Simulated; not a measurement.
**linear Cu chain: one bond drawn out**

Wanted: the passage from contact to tunnelling in a linear Cu chain.

Method: DFT PBEsol, plane waves, PAW; relaxation of a chain's period, in the first sound run; inputs show where later runs differ.

### Step 1. Starting point

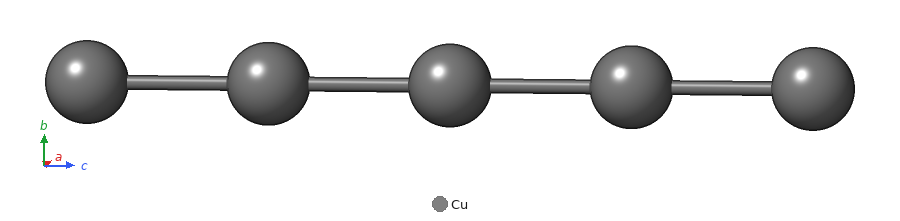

Start, viewed from the side, with the c axis across the page; copper grey. 1×1×4 cells are drawn. Some periodic images of atoms are drawn too.

The cell holds 1 atom: 1 Cu. Cell: a = 7.500 Å, b = 7.500 Å, c = 2.455 Å, α = 90.0°, β = 90.0°, γ = 90.0°. Vacuum lies along a and b. The structure's axis is c.

### Step 2. Relaxation of atoms and period

Band widths follow the bond lengths, so the chain is relaxed first. The atoms and the third cell vector are free; the box across stays fixed as vacuum. Moments are seeded so that a magnetic state can form if it lies lower. A Fermi-Dirac smearing is set since the result may be a metal. The pressure printed is a third of the stress's trace over the whole box, vacuum included; only the stress along the axis is relaxed.

Input file input.yaml:

```yaml
crystal:
  lattice:
    - [7.5, 0.0, 0.0]
    - [0.0, 7.5, 0.0]
    - [0.0, 0.0, 2.4552]
  atoms:
    - { symbol: Cu, position: [0.5, 0.5, 0.0], spin: 0.5 }
magnetization:
  spin_polarized: true
kpoints:
  mp_grid: { grid: [1, 1, 33] }
scf:
  occupations: { method: fermi_dirac, width: 0.05 }
hamiltonian:
  xc: pbesol
relax:
  cell: { fix: [a, b, alpha, beta, gamma] }
  max_steps: 60
```

Started as:

```bash
> dft run input.yaml --threads 4 --pin off --max-ram 8192MiB --backend cpu --events-out ev --progress --plain --runs-dir out
```

Numbers of over 12 decimals in the logs are rounded to 6 here.

The log of the run:

```text
Engine: dft, aarch64-unknown-linux-gnu
Pseudopotentials: kind: paw
Pseudopotential: Cu, paw, valence charge 19, recommended cutoff 420 eV (normal), Cu.paw
Functional definition: PBEsol
  exchange = pbesol_x
  correlation = pbesol_c
Crystal: 1 atoms, lattice volume = 138.105 Å³
Basis set: ecut = 420 eV, 2681 PW (Γ), exchange–correlation on 108×108×36 points (8 copies of the dense FFT grid, shifted against one another)
Bands: 14, of which v1, the nominal top of the filled ones, is band 10 counted from 1 (9 counted from 0)
Symmetry: 16 space group operations
Space group: P4/mmm (ITA 123), of the structure as read, at distance tolerance 5.2e-5 Å
Magnetic group: BNS 123.339 (UNI 999), of the structure as read, at distance tolerance 5.2e-5 Å
k-points: 17 of 33
Non-local potential: Cu, projectors of the file, l = 0: 3, l = 1: 2, l = 2: 3, l = 3: 1
PAW form: soft (Blöchl's): semilocal exchange-correlation on the pseudo side does not see the compensation charge
PAW frozen core: Cu, regenerated for the run's functional, and the local potential with it (the file was generated under x = pbe(κ = 0.804, μ = 0.219515), c = pbe(β = 0.066725))
PAW one-centre angular grid: Cu, 590 points (default); XC on 64 Gauss nodes
Initial density: superposition of atomic densities (neutral atoms: chi_scale 0, normalization atom)
Starting moments: Σ|m| = 0.5 μB on 1 of 1 site
Initial wavefunctions: pseudopotential atomic-orbital guess
Functional: x = pbesol(κ = 0.804, μ = 0.123457), c = pbesol(β = 0.046)
SCF iter   1: F=—  HF=-6586.498392 eV  |F-HF|=—  |Δ(HF+E_count)|=         —  Δρ=2.98e-2 (↑2.98e-2 ↓2.02e-2)  dr2=2.08e0  dr2_m=4.67e-2  M=0.338 μB ∫|m|=0.350 μB  β_m=0.30  ethr=3.10e-3  ⟨swp⟩=5.0  Hψ=2654  notcnv=0
preconditioner: auto → LDOS  [metal: Δε(μ)=0.028 eV  Ē_g=6.009 eV  σ=0.050 eV  W_gap=0.14  n_scr=20 (ndim 8)  ℏωp=10.5 eV  f_vac=0.741  D(μ)=2.71/eV (n_scr^D=20)]
spin=Collinear: LDOS preconditioning applied to the charge; magnetization (m = ρ↑ − ρ↓) channel mixes plain (no charge-response kernel on spin).
SCF iter   2: F=—  HF=-6586.267842 eV  |F-HF|=—  |Δ(HF+E_count)|=   2.31e-1  Δρ=1.74e-2 (↑1.74e-2 ↓5.14e-3)  dr2=2.28e-1  dr2_m=1.39e-1  M=0.175 μB ∫|m|=0.199 μB  β_m=0.30  ethr=3.10e-3  ⟨swp⟩=2.0  Hψ=1058  notcnv=0  defer=6
SCF iter   3: F=—  HF=-6586.260166 eV  |F-HF|=—  |Δ(HF+E_count)|=   7.68e-3  Δρ=1.28e-2 (↑1.28e-2 ↓4.91e-3)  dr2=1.01e-1  dr2_m=9.25e-2  M=0.151 μB ∫|m|=0.172 μB  β_m=0.30  ethr=1.20e-3  ⟨swp⟩=1.0  Hψ=470  notcnv=0  defer=6
SCF iter   4: F=—  HF=-6586.264265 eV  |F-HF|=—  |Δ(HF+E_count)|=   4.10e-3  Δρ=8.75e-3 (↑8.00e-3 ↓8.75e-3)  dr2=6.71e-3  dr2_m=8.73e-2  M=0.111 μB ∫|m|=0.119 μB  β_m=0.30  ethr=5.30e-4  ⟨swp⟩=2.0  Hψ=612  notcnv=0  defer=6
SCF iter   5: F=—  HF=-6586.286965 eV  |F-HF|=—  |Δ(HF+E_count)|=   2.27e-2  Δρ=7.89e-3 (↑6.14e-3 ↓7.89e-3)  dr2=2.96e-3  dr2_m=6.21e-2  M=0.084 μB ∫|m|=0.094 μB  β_m=0.30  ethr=3.53e-5  ⟨swp⟩=2.1  Hψ=816  notcnv=0  defer=6
SCF iter   6: F=—  HF=-6586.290730 eV  |F-HF|=—  |Δ(HF+E_count)|=   3.77e-3  Δρ=6.23e-3 (↑4.62e-3 ↓6.23e-3)  dr2=2.56e-3  dr2_m=3.71e-2  M=0.074 μB ∫|m|=0.083 μB  β_m=0.30  ethr=1.56e-5  ⟨swp⟩=1.8  Hψ=547  notcnv=0  defer=6
SCF iter   7: F=—  HF=-6586.292960 eV  |F-HF|=—  |Δ(HF+E_count)|=   2.23e-3  Δρ=4.27e-3 (↑4.27e-3 ↓2.59e-3)  dr2=2.73e-3  dr2_m=1.49e-2  M=0.085 μB ∫|m|=0.091 μB  β_m=0.30  ethr=1.35e-5  ⟨swp⟩=2.0  Hψ=791  notcnv=0  defer=6
SCF iter   8: F=—  HF=-6586.293644 eV  |F-HF|=—  |Δ(HF+E_count)|=   6.84e-4  Δρ=3.59e-3 (↑2.94e-3 ↓3.59e-3)  dr2=3.96e-4  dr2_m=1.35e-2  M=0.065 μB ∫|m|=0.072 μB  β_m=0.30  ethr=1.35e-5  ⟨swp⟩=2.0  Hψ=669  notcnv=0  defer=6
SCF iter   9: F=—  HF=-6586.294346 eV  |F-HF|=—  |Δ(HF+E_count)|=   7.02e-4  Δρ=2.77e-3 (↑2.34e-3 ↓2.77e-3)  dr2=1.84e-4  dr2_m=8.26e-3  M=0.060 μB ∫|m|=0.066 μB  β_m=0.30  ethr=2.08e-6  ⟨swp⟩=1.9  Hψ=663  notcnv=0  defer=7
Mixer restart at iter 9: flushing history
spin-set hold released at iteration 9 (site moments contracting): the magnetisation degrees of freedom join the quasi-Newton model from the next iteration; the mixer history was flushed
SCF iter  10: F=—  HF=-6586.294794 eV  |F-HF|=—  |Δ(HF+E_count)|=   4.48e-4  Δρ=2.23e-3 (↑1.88e-3 ↓2.23e-3)  dr2=1.35e-4  dr2_m=5.34e-3  M=0.055 μB ∫|m|=0.061 μB  β_m=0.52  ethr=9.66e-7  ⟨swp⟩=1.9  Hψ=647  notcnv=0  defer=7
SCF iter  11: F=—  HF=-6586.295678 eV  |F-HF|=—  |Δ(HF+E_count)|=   8.85e-4  Δρ=9.13e-4 (↑5.33e-4 ↓9.13e-4)  dr2=1.52e-4  dr2_m=6.60e-4  M=0.031 μB ∫|m|=0.035 μB  β_m=0.64  ethr=7.09e-7  ⟨swp⟩=2.2  Hψ=880  notcnv=0  defer=7
SCF iter  12: F=—  HF=-6586.295815 eV  |F-HF|=—  |Δ(HF+E_count)|=   1.36e-4  Δρ=4.28e-4 (↑4.28e-4 ↓9.78e-5)  dr2=9.40e-5  dr2_m=7.95e-5  M=0.018 μB ∫|m|=0.020 μB  β_m=0.59  ethr=7.09e-7  ⟨swp⟩=2.0  Hψ=689  notcnv=0  defer=7
SCF iter  13: F=—  HF=-6586.295859 eV  |F-HF|=—  |Δ(HF+E_count)|=   4.40e-5  Δρ=2.06e-4 (↑2.06e-4 ↓1.38e-4)  dr2=3.79e-6  dr2_m=3.71e-5  M=0.013 μB ∫|m|=0.014 μB  β_m=0.80  ethr=4.95e-7  ⟨swp⟩=1.9  Hψ=652  notcnv=0  defer=7
SCF iter  14: F=—  HF=-6586.295901 eV  |F-HF|=—  |Δ(HF+E_count)|=   4.27e-5  Δρ=1.55e-4 (↑1.41e-4 ↓1.55e-4)  dr2=7.79e-5  dr2_m=1.35e-7  M=0.000 μB ∫|m|=0.000 μB  β_m=0.80  ethr=1.99e-8  ⟨swp⟩=2.2  Hψ=939  notcnv=0  defer=7
SCF iter  15: F=—  HF=-6586.295892 eV  |F-HF|=—  |Δ(HF+E_count)|=   9.34e-6  Δρ=2.01e-5 (↑2.01e-5 ↓4.66e-6)  dr2=6.51e-7  dr2_m=9.60e-8  M=0.001 μB ∫|m|=0.001 μB  β_m=0.87  ethr=1.99e-8  ⟨swp⟩=2.0  Hψ=782  notcnv=0  defer=7
SCF iter  16: F=—  HF=-6586.295893 eV  |F-HF|=—  |Δ(HF+E_count)|=   4.64e-7  Δρ=1.01e-5 (↑4.82e-6 ↓1.01e-5)  dr2=2.38e-8  dr2_m=6.91e-8  M=0.000 μB ∫|m|=0.001 μB  β_m=0.93  ethr=5.26e-10  ⟨swp⟩=2.1  Hψ=1615  notcnv=0
SCF iter  17: F=—  HF=-6586.295893 eV  |F-HF|=—  |Δ(HF+E_count)|=   4.41e-8  Δρ=2.36e-6 (↑2.36e-6 ↓1.29e-6)  dr2=1.14e-9  dr2_m=4.19e-9  M=0.000 μB ∫|m|=0.000 μB  β_m=0.97  ethr=1.25e-10  ⟨swp⟩=3.4  Hψ=1285  notcnv=0
SCF iter  18: F=—  HF=-6586.295893 eV  |F-HF|=—  |Δ(HF+E_count)|=   2.08e-9  Δρ=9.55e-7 (↑9.55e-7 ↓2.21e-7)  dr2=5.09e-10  dr2_m=4.28e-10  M=0.000 μB ∫|m|=0.000 μB  β_m=0.98  ethr=6.00e-12  ⟨swp⟩=2.9  Hψ=1040  notcnv=0
SCF iter  19: F=-6586.295893 eV  HF=-6586.295893 eV  |F-HF|=5.46e-12  |Δ(HF+E_count)|=  1.66e-10  Δρ=1.31e-7 (↑1.31e-7 ↓2.52e-8)  dr2=2.01e-11  dr2_m=4.03e-12  M=0.000 μB ∫|m|=0.000 μB  ethr=2.68e-12  ⟨swp⟩=2.1  Hψ=939  notcnv=0
[...]
iter 12 did not close the SCF: its close was put off for a magnetic moment that had not settled (scf_convergence_deferred on its scf_iter line)
SCF iter  12: F=-6586.390887 eV  HF=-6586.390887 eV  |F-HF|=4.55e-12  |Δ(HF+E_count)|=   6.90e-9  Δρ=4.96e-7 (↑2.81e-7 ↓4.96e-7)  dr2=6.50e-11  dr2_m=1.62e-10  M=0.000 μB ∫|m|=0.000 μB  β_m=0.95  ethr=4.79e-12  ⟨swp⟩=1.8  Hψ=1685  notcnv=0
SCF iter  13: F=-6586.390887 eV  HF=-6586.390887 eV  |F-HF|=9.09e-13  |Δ(HF+E_count)|=  2.72e-10  Δρ=5.41e-8 (↑5.41e-8 ↓2.46e-8)  dr2=1.35e-12  dr2_m=1.64e-12  M=0.000 μB ∫|m|=0.000 μB  ethr=1.00e-12  ⟨swp⟩=1.5  Hψ=1460  notcnv=0
the starting moments were not kept: the SCF closed with an absolute magnetisation of 9.0e-6 μB, where they sum to 0.5 μB in size (1 site). That is at most 0.1 of that sum. Measured as dr2_m measures the in/out step, that magnetisation stands 2.1e-10 eV from none, at or under the dr2_threshold of 1.0e-7 eV: it is no larger than a step whose dr2_m would equal this threshold.
SCF 3 converged in 13 iterations: F = -6586.390887 eV  dr2 = 1.35e-12
relax step   3: F+E_penalty+E_count = -6586.39088676 eV  Δ(F+E_penalty+E_count) = -4.379e-2 eV  max|allowed force component| = 0.000e0 eV/Å  Δτ_max = 0.0000 Å  P = -0.102 GPa  Ω = 127.337 Å³  energy of the carried Pulay correction = +8.882e-4 eV  fix = [a, b, alpha, beta, gamma]  reactions: a -0.096, b -0.096 GPa  (13 SCF iters, dr2 threshold 1.00e-7 eV, accepted)
[...]
relax step   4: F+E_penalty+E_count = -6586.39103992 eV  Δ(F+E_penalty+E_count) = -1.532e-4 eV  max|allowed force component| = 0.000e0 eV/Å  Δτ_max = 0.0000 Å  P = -0.050 GPa  Ω = 126.860 Å³  energy of the carried Pulay correction = +9.285e-4 eV  fix = [a, b, alpha, beta, gamma]  reactions: a -0.096, b -0.096 GPa  (10 SCF iters, dr2 threshold 3.30e-8 eV, accepted)
Basis set: ecut = 420 eV, 2479 PW (Γ), exchange–correlation on 108×108×32 points (8 copies of the dense FFT grid, shifted against one another)
Initial wavefunctions: pseudopotential atomic-orbital guess (no wavefunctions were taken with the density)
iter 1 solved again at ethr=2.23e-7 eV; its pass at ethr=3.10e-3 eV (dr2=4.24e-5 eV) is discarded
SCF iter   1: F=—  HF=-6586.390097 eV  |F-HF|=—  |Δ(HF+E_count)|=         —  Δρ=5.09e-5 (↑5.09e-5 ↓5.09e-5)  dr2=1.97e-6  dr2_m=9.17e-12  M=-0.000 μB ∫|m|=0.000 μB  β_m=0.30  ethr=2.23e-7  ⟨swp⟩=3.3  Hψ=3989  notcnv=0
preconditioner: auto → LDOS  [metal: Δε(μ)=0.108 eV  Ē_g=7.234 eV  σ=0.050 eV  W_gap=0.48  n_scr=20 (ndim 8)  ℏωp=10.9 eV  f_vac=0.756  D(μ)=1.80/eV (n_scr^D=8)]
spin=Collinear: LDOS preconditioning applied to the charge; magnetization (m = ρ↑ − ρ↓) channel mixes plain (no charge-response kernel on spin).
SCF iter   2: F=—  HF=-6586.390098 eV  |F-HF|=—  |Δ(HF+E_count)|=   1.37e-6  Δρ=7.52e-5 (↑7.52e-5 ↓7.51e-5)  dr2=1.61e-5  dr2_m=6.00e-12  M=-0.000 μB ∫|m|=0.000 μB  β_m=0.30  ethr=1.04e-8  ⟨swp⟩=2.0  Hψ=762  notcnv=0
SCF iter   3: F=—  HF=-6586.390099 eV  |F-HF|=—  |Δ(HF+E_count)|=   1.83e-7  Δρ=5.36e-5 (↑5.36e-5 ↓5.36e-5)  dr2=8.79e-6  dr2_m=3.91e-12  M=-0.000 μB ∫|m|=0.000 μB  β_m=0.65  ethr=1.04e-8  ⟨swp⟩=1.6  Hψ=600  notcnv=0
SCF iter   4: F=—  HF=-6586.390099 eV  |F-HF|=—  |Δ(HF+E_count)|=   1.09e-8  Δρ=1.84e-5 (↑1.84e-5 ↓1.84e-5)  dr2=1.46e-6  dr2_m=2.10e-13  M=-0.000 μB ∫|m|=0.000 μB  β_m=0.62  ethr=1.04e-8  ⟨swp⟩=1.6  Hψ=550  notcnv=0
SCF iter   5: F=—  HF=-6586.390099 eV  |F-HF|=—  |Δ(HF+E_count)|=   3.20e-7  Δρ=1.13e-6 (↑1.13e-6 ↓1.13e-6)  dr2=3.50e-9  dr2_m=2.95e-14  M=-0.000 μB ∫|m|=0.000 μB  β_m=0.77  ethr=7.67e-9  ⟨swp⟩=2.5  Hψ=704  notcnv=0
SCF iter   6: F=—  HF=-6586.390099 eV  |F-HF|=—  |Δ(HF+E_count)|=   1.06e-8  Δρ=4.52e-7 (↑4.52e-7 ↓4.52e-7)  dr2=4.58e-10  dr2_m=6.41e-15  M=-0.000 μB ∫|m|=0.000 μB  β_m=0.88  ethr=1.84e-11  ⟨swp⟩=2.0  Hψ=649  notcnv=0
SCF iter   7: F=—  HF=-6586.390099 eV  |F-HF|=—  |Δ(HF+E_count)|=   2.71e-8  Δρ=8.17e-8 (↑8.17e-8 ↓8.03e-8)  dr2=1.64e-11  dr2_m=2.38e-15  M=-0.000 μB ∫|m|=0.000 μB  β_m=0.92  ethr=2.41e-12  ⟨swp⟩=2.1  Hψ=622  notcnv=0
SCF iter   8: F=-6586.390099 eV  HF=-6586.390099 eV  |F-HF|=1.09e-11  |Δ(HF+E_count)|=  5.46e-12  Δρ=7.14e-9 (↑5.60e-9 ↓7.14e-9)  dr2=1.15e-13  dr2_m=1.73e-15  M=-0.000 μB ∫|m|=0.000 μB  ethr=1.00e-12  ⟨swp⟩=4.9  Hψ=1645  notcnv=0
the starting moments were not kept: the SCF closed with an absolute magnetisation of 3.5e-7 μB, where they sum to 0.5 μB in size (1 site). That is at most 0.1 of that sum. Measured as dr2_m measures the in/out step, that magnetisation stands 3.2e-13 eV from none, at or under the dr2_threshold of 1.0e-11 eV: it is no larger than a step whose dr2_m would equal this threshold.
SCF 5 converged in 8 iterations: F = -6586.390099 eV  dr2 = 1.15e-13
relax step   5: F+E_penalty+E_count = -6586.39009895 eV  Δ(F+E_penalty+E_count) = +9.410e-4 eV  max|allowed force component| = 0.000e0 eV/Å  Δτ_max = 0.0000 Å  P = -0.051 GPa  Ω = 126.860 Å³  fix = [a, b, alpha, beta, gamma]  reactions: a -0.094, b -0.094 GPa  stress off target by 3.57e-2 GPa on what of the cell is left free  SCF on the basis re-selected at this cell (its energy is not comparable with the rows above)  (8 SCF iters)
basis re-selected at this cell: Δ(F+E_penalty+E_count) = +9.410e-4 eV, ΔP = -0.000 GPa vs the last step (what re-selecting the basis moved, of the pressure what is left beyond the Pulay correction that the steps carried, after the strain that the cell walked since its last selection, with what the two solves' SCF thresholds leave and, on support functions, any second-order correction that the steps lacked; it is no measure of the basis error at this ecutwfc). The dense FFT grid was sized anew with the basis: this SCF ran on 54×54×16 points, the steps before it on 54×54×18, so part of this shift can come from that change (see relax.cell in the input reference). [rest of the remark cut]
SCF converged after 8 iterations
Magnetization: -0.0000 μB (9.5000 up, 9.5000 down)
Absolute magnetization: 0.0000 μB (∫|ρ↑−ρ↓|, with the PAW one-centre terms)
Spin contamination: 0.0000 ħ² per cell (⟨S²⟩ above its minimum at these occupations)
Per-site moments (μB) at R_I (Å): [(-3.3873827340104666e-7, 0.930308)]
Free energy (F): -6586.390099 eV
Harris-Foulkes:  -6586.390099 eV  (|F-HF|=1.09e-11)
Internal energy: -6586.374396 eV  (E = F + TS)
E sigma→0 (E₀):  -6586.382248 eV
Entropy (-TS):   -0.015703 eV (-15.703 meV/atom)
Fermi energy:    -3.296299 eV
--- Per-component energies (eV) ---
  E_band       = -702.309087
  E_kinetic    = 300.417060
  E_local      = -9272.959413  (includes V_loc(G=0)·N_el)
  E_nonlocal   = 403.066896
  E_hartree    = 4222.977951
  E_xc         = -85.077187
  E_vxc        = -110.051244  (∫ρ·V_xc dr)
  E_paw        = -1636.765316  (= ΣΔE_a)
  E_vpaw       = -468.738582  (= ΣTr[D̂ρ^β])
  E_aug_tail   = 0.000258  (compensation charges beyond the density's cutoff)
  E_ewald      = -518.240848
  E_core_change = 0.206202  (= ΣΔE_core)
  E_smearing   = -0.015703  (= −TS)
  E_closure    = -0.000000  (closes the sum)
  Σ components = -6586.390099   (vs F -6586.390099, Δ=0.00e0)
--- Forces (eV/Å), atoms counted from 1 ---
  atom   1  Cu     0.00000000     0.00000000     0.00000000
  max |Σ_I F_I| component: 4.29e-28 eV/Å
--- Stress (GPa, compression-positive) ---
       -0.094046       0.000000       0.000000
        0.000000      -0.094046       0.000000
        0.000000       0.000000       0.035717
  P = ⅓ Tr σ = -0.0508 GPa (-0.508 kbar)
--- Relaxed structure (4 steps of the walk, 4 accepted, 1 SCFs on fresh bases) ---
  F+E_penalty+E_count = -6586.39009895 eV   max|allowed force component| = 0.000e0 eV/Å   (the final SCF, on the basis selected at the relaxed cell)
  cell:  # Å, volume = 126.8602 Å³
    - [7.5, 0.0, 0.0]
    - [0.0, 7.5, 0.0]
    - [0.0, 0.0, 2.255292]
  atoms:
    - { symbol: Cu, position: [0.5, 0.5, 0.0] }
```

It took 8.3 s on 4 threads of Arm Neoverse V1, shared host; peak memory 0.44 GiB.

Step by step:

```csv
step,energy less that of the first step (eV),largest force component (eV/Å),pressure (GPa),volume (Å³)
1,0.0000,0.0000,-0.84,138.10
2,-0.0512,0.0000,-0.65,134.15
3,-0.0950,0.0000,-0.10,127.34
4,-0.0951,0.0000,-0.05,126.86
5*,-0.0942,0.0000,-0.05,126.86
```

Relaxation steps marked * repeat the geometry before them on a plane-wave basis chosen anew for their cell, so energy and pressure can jump there.

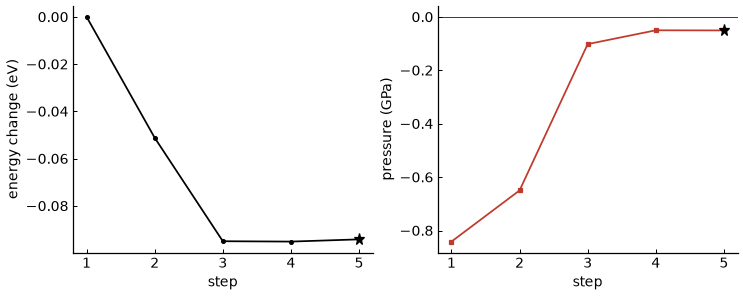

Energy and pressure along the relaxation. Stars mark steps on a basis chosen anew.

```csv
cell as run,before,after,change
c (Å),2.455,2.255,-8.1 %
```

The relaxed structure:

```cif
data_structure
_symmetry_space_group_name_H-M 'P 1'
_symmetry_Int_Tables_number 1
_cell_length_a 7.5000
_cell_length_b 7.5000
_cell_length_c 2.2553
_cell_angle_alpha 90.000
_cell_angle_beta 90.000
_cell_angle_gamma 90.000
_cell_volume 126.86
loop_
_atom_site_label
_atom_site_type_symbol
_atom_site_fract_x
_atom_site_fract_y
_atom_site_fract_z
_atom_site_occupancy
Cu1 Cu 0.50000 0.50000 0.00000 1
```

This step gave:

```yaml
energy_at_zero_smearing: -6586.3822 eV
cell_length_along_the_wire: 2.255 Å
```

The cell's length comes to 2.255 Å with no moment.

[end of part 1 of 4]

[Logs are printed without paths, hosts, clocks, repeated set-up lines and the standing remarks that a program may print on its own settings, such as how far it seeks lower states.]

[Hosts, paths, dates, database ids (printed as entryN), source tags and the programs' standing remarks are cut or masked in the printed files.]
